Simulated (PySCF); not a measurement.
# Run report: C$_{5}$H$_{10}$O, energy and gradient calculation

C$_{5}$H$_{10}$O, SMILES OC1CCCC1, computed with HF/STO-3G, RHF (PySCF 2.14.0).

The geometry comes from this level: PBE0-D4/def2-TZVP. Figures and captions count atoms from 1; the log counts them from 0 in places.

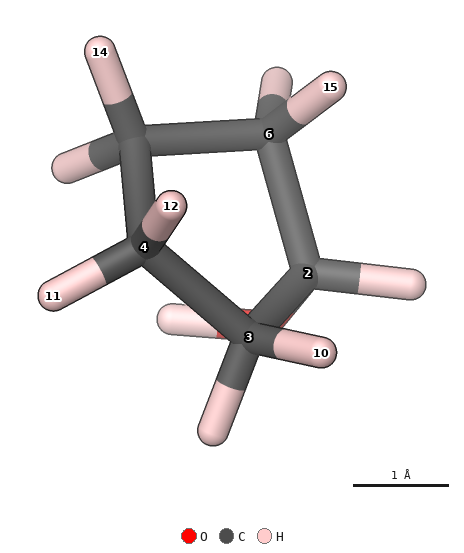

The structure as given in the input (stick view, seen at a tilt; atoms are numbered from 1 in the order of the input). Bond lengths as drawn: C–C 1.52 to 1.54 Å, C–H 1.09 to 1.10 Å, C–O 1.42 Å and H–O 0.96 Å.

Input file (input.py)
```python
from pyscf import gto, scf

mol = gto.M(
    atom=[
    ('O', (0.395280, 2.037580, 0.510240)),
    ('C', (0.339420, 0.684520, 0.932600)),
    ('C', (1.267900, -0.226220, 0.110430)),
    ('C', (0.367510, -0.975980, -0.894860)),
    ('C', (-1.024560, -0.356480, -0.734960)),
    ('C', (-1.046780, 0.080720, 0.725460)),
    ('H', (0.157330, 2.074940, -0.420280)),
    ('H', (0.623740, 0.716690, 1.985710)),
    ('H', (2.030600, 0.385540, -0.375750)),
    ('H', (1.796190, -0.926660, 0.761020)),
    ('H', (0.737580, -0.915300, -1.920000)),
    ('H', (0.324400, -2.038130, -0.639810)),
    ('H', (-1.139870, 0.513970, -1.392260)),
    ('H', (-1.830240, -1.045770, -0.993960)),
    ('H', (-1.160320, -0.798390, 1.369600)),
    ('H', (-1.838180, 0.788950, 0.976830)),
],
    max_memory=1860,
    verbose=4,
    spin=0,
    basis='sto-3g',
)

mf = scf.RHF(mol)
mf.conv_tol = 1e-10
mf.kernel()
if not mf.converged:
    mf = mf.newton().run(mf.mo_coeff, mf.mo_occ)

e_final = mf.e_tot
print(f'total energy: {e_final:.8f} hartree')
grad = mf.nuc_grad_method().kernel()
dip = mf.dip_moment()
pop, q = mf.mulliken_pop()
```

Machine: 1 thread of Intel Xeon @ 2.50GHz (Skylake/Cascade Lake), 189 GiB of memory available, shared host.

Launched with:
```bash
OMP_NUM_THREADS=1 python input.py
```

What the program printed
```
PySCF version 2.14.0

[INPUT] num. atoms = 16
[INPUT] num. electrons = 48
[INPUT] charge = 0
[INPUT] spin (= nelec alpha-beta = 2S) = 0
[INPUT] symmetry False subgroup None
[INPUT] Mole.unit = angstrom
[INPUT] Symbol           X                Y                Z      unit          X                Y                Z       unit  Magmom
[INPUT]  1 O      0.395280000000   2.037580000000   0.510240000000 AA    0.746970942518   3.850468156891   0.964213857798 Bohr   0.0
[INPUT]  2 C      0.339420000000   0.684520000000   0.932600000000 AA    0.641410841200   1.293555326787   1.762358583769 Bohr   0.0
[INPUT]  3 C      1.267900000000  -0.226220000000   0.110430000000 AA    2.395983753336  -0.427493843899   0.208682455936 Bohr   0.0
[INPUT]  4 C      0.367510000000  -0.975980000000  -0.894860000000 AA    0.694493248039  -1.844334903053  -1.691040319828 Bohr   0.0
[INPUT]  5 C     -1.024560000000  -0.356480000000  -0.734960000000 AA   -1.936137798184  -0.673649568885  -1.388873112510 Bohr   0.0
[INPUT]  6 C     -1.046780000000   0.080720000000   0.725460000000 AA   -1.978127512672   0.152538692775   1.370920714327 Bohr   0.0
[INPUT]  7 H      0.157330000000   2.074940000000  -0.420280000000 AA    0.297310611178   3.921068324905  -0.794214095632 Bohr   0.0
[INPUT]  8 H      0.623740000000   0.716690000000   1.985710000000 AA    1.178697772936   1.354347816215   3.752448062810 Bohr   0.0
[INPUT]  9 H      2.030600000000   0.385540000000  -0.375750000000 AA    3.837277868542   0.728565010065  -0.710064591305 Bohr   0.0
[INPUT] 10 H      1.796190000000  -0.926660000000   0.761020000000 AA    3.394307167683  -1.751133610589   1.438119375317 Bohr   0.0
[INPUT] 11 H      0.737580000000  -0.915300000000  -1.920000000000 AA    1.393824194957  -1.729666321814  -3.628274159165 Bohr   0.0
[INPUT] 12 H      0.324400000000  -2.038130000000  -0.639810000000 AA    0.613027154809  -3.851507506260  -1.209065671758 Bohr   0.0
[INPUT] 13 H     -1.139870000000   0.513970000000  -1.392260000000 AA   -2.154042117608   0.971262536243  -2.630990094187 Bohr   0.0
[INPUT] 14 H     -1.830240000000  -1.045770000000  -0.993960000000 AA   -3.458652342224  -1.976218889286  -1.878312178773 Bohr   0.0
[INPUT] 15 H     -1.160320000000  -0.798390000000   1.369600000000 AA   -2.192687016855  -1.508738440591   2.588168900204 Bohr   0.0
[INPUT] 16 H     -1.838180000000   0.788950000000   0.976830000000 AA   -3.473656767653   1.490899425976   1.845941170259 Bohr   0.0

nuclear repulsion = 258.09584630589
number of shells = 28
number of NR pGTOs = 120
number of NR cGTOs = 40
basis = sto-3g
ecp = {}

******** <class 'pyscf.scf.hf.RHF'> ********
method = RHF
initial guess = minao
damping factor = 0
level_shift factor = 0
DIIS = <class 'pyscf.scf.diis.CDIIS'>
diis_start_cycle = 1
diis_space = 8
diis_damp = 0
SCF conv_tol = 1e-10
SCF conv_tol_grad = None
SCF max_cycles = 50
direct_scf = True
direct_scf_tol = 1e-13
Set gradient conv threshold to 1e-05
Initial guess from minao.
init E= -268.027250886124
  HOMO = -0.271306104025301  LUMO = 0.35981317466112  gap/eV = 17.17363
cycle= 1 E= -266.636578101684  delta_E= 1.39  |g|= 0.46  |ddm|= 4.73
  HOMO = -0.22651709611234  LUMO = 0.52728066778946  gap/eV = 20.51188
cycle= 2 E= -266.714367568561  delta_E= -0.0778  |g|= 0.114  |ddm|= 0.765
  HOMO = -0.331640677848723  LUMO = 0.534275629205395  gap/eV = 23.56278
cycle= 3 E= -266.7185959856  delta_E= -0.00423  |g|= 0.0258  |ddm|= 0.173
  HOMO = -0.33759668765554  LUMO = 0.529770636591582  gap/eV = 23.60227
cycle= 4 E= -266.718916279516  delta_E= -0.00032  |g|= 0.00321  |ddm|= 0.056
  HOMO = -0.335131004529642  LUMO = 0.531424354425134  gap/eV = 23.58017
cycle= 5 E= -266.718921146877  delta_E= -4.87e-06  |g|= 0.000675  |ddm|= 0.00639
  HOMO = -0.335425998448782  LUMO = 0.531358745208101  gap/eV = 23.58641
cycle= 6 E= -266.718921445771  delta_E= -2.99e-07  |g|= 8.59e-05  |ddm|= 0.00179
  HOMO = -0.335449992559139  LUMO = 0.531361705985371  gap/eV = 23.58715
cycle= 7 E= -266.718921450306  delta_E= -4.53e-09  |g|= 1.97e-05  |ddm|= 0.000199
  HOMO = -0.335452584878309  LUMO = 0.531362399256361  gap/eV = 23.58724
cycle= 8 E= -266.718921450525  delta_E= -2.2e-10  |g|= 4.32e-06  |ddm|= 4.3e-05
  HOMO = -0.335453141053254  LUMO = 0.531362009207004  gap/eV = 23.58724
cycle= 9 E= -266.718921450537  delta_E= -1.18e-11  |g|= 5.83e-07  |ddm|= 1.06e-05
  HOMO = -0.335453188801761  LUMO = 0.53136204824538  gap/eV = 23.58724
Extra cycle  E= -266.718921450538  delta_E= -6.82e-13  |g|= 2.19e-07  |ddm|= 1.08e-06
converged SCF energy = -266.718921450538
total energy: -266.71892145 hartree

******** <class 'pyscf.grad.rhf.Gradients'> for <class 'pyscf.scf.hf.RHF'> ********
unit = Eh/Bohr
--------------- RHF gradients ---------------
         x                y                z
0 O    -0.0143590759    -0.0246655401    -0.0388629532
1 C    -0.0039154226    -0.0071796656    -0.0053465482
2 C    -0.0245454502     0.0063214298    -0.0001312399
3 C    -0.0071069188     0.0154471079     0.0110705231
4 C     0.0182054291    -0.0041508859     0.0184676098
5 C     0.0227094671     0.0083569691    -0.0179826730
6 H     0.0100804626     0.0080005139     0.0348350648
7 H    -0.0003267866     0.0027180585    -0.0022396378
8 H     0.0033199774     0.0035307235     0.0008647917
9 H     0.0033870217    -0.0028034098     0.0031333720
10 H     0.0013385476    -0.0017456223    -0.0040707619
11 H    -0.0005249386    -0.0053052700     0.0004574637
12 H    -0.0021060052     0.0056350868    -0.0047002988
13 H    -0.0041165892    -0.0008104932    -0.0028848236
14 H     0.0000314506    -0.0061665166     0.0040191373
15 H    -0.0020711690     0.0028175139     0.0033709740
----------------------------------------------
Dipole moment(X, Y, Z, Debye): -0.37458, -1.23862, -0.87767
 ** Mulliken pop  **
pop of  0 O 1s            1.99763
pop of  0 O 2s            1.82128
pop of  0 O 2px           1.92324
pop of  0 O 2py           1.31819
pop of  0 O 2pz           1.25439
pop of  1 C 1s            1.99233
pop of  1 C 2s            1.16291
pop of  1 C 2px           0.95456
pop of  1 C 2py           0.81882
pop of  1 C 2pz           0.99172
pop of  2 C 1s            1.99212
pop of  2 C 2s            1.18541
pop of  2 C 2px           0.97807
pop of  2 C 2py           0.98905
pop of  2 C 2pz           0.97677
pop of  3 C 1s            1.99208
pop of  3 C 2s            1.18002
pop of  3 C 2px           0.94831
pop of  3 C 2py           0.99519
pop of  3 C 2pz           0.99060
pop of  4 C 1s            1.99206
pop of  4 C 2s            1.17737
pop of  4 C 2px           0.97328
pop of  4 C 2py           0.99741
pop of  4 C 2pz           0.96435
pop of  5 C 1s            1.99208
pop of  5 C 2s            1.18000
pop of  5 C 2px           0.97553
pop of  5 C 2py           1.00445
pop of  5 C 2pz           0.96413
pop of  6 H 1s            0.81974
pop of  7 H 1s            0.93935
pop of  8 H 1s            0.94114
pop of  9 H 1s            0.94229
pop of  10 H 1s           0.94535
pop of  11 H 1s           0.94570
pop of  12 H 1s           0.95558
pop of  13 H 1s           0.94309
pop of  14 H 1s           0.94478
pop of  15 H 1s           0.93963
 ** Mulliken atomic charges  **
charge of    0O =     -0.31473
charge of    1C =      0.07966
charge of    2C =     -0.12141
charge of    3C =     -0.10620
charge of    4C =     -0.10447
charge of    5C =     -0.11619
charge of    6H =      0.18026
charge of    7H =      0.06065
charge of    8H =      0.05886
charge of    9H =      0.05771
charge of   10H =      0.05465
charge of   11H =      0.05430
charge of   12H =      0.04442
charge of   13H =      0.05691
charge of   14H =      0.05522
charge of   15H =      0.06037
```

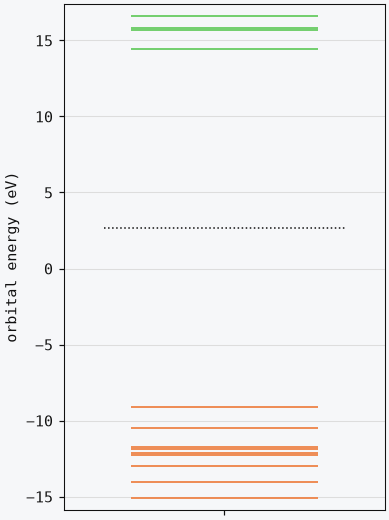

Orbital energies near the frontier; the dotted line parts filled from empty levels, and levels within 0.02 eV of each other stand side by side. Highest filled −9.13 eV, lowest empty 14.46 eV, 23.59 eV apart.

Key numbers

```csv
quantity,value
outcome,converged
total energy,−266.718921 hartree
basis functions,40
largest force,2.479 eV/Å
HOMO,−9.13 eV
LUMO,14.46 eV
dipole moment,1.56 D
wall time,8.4 s
peak memory,0.12 GiB
```
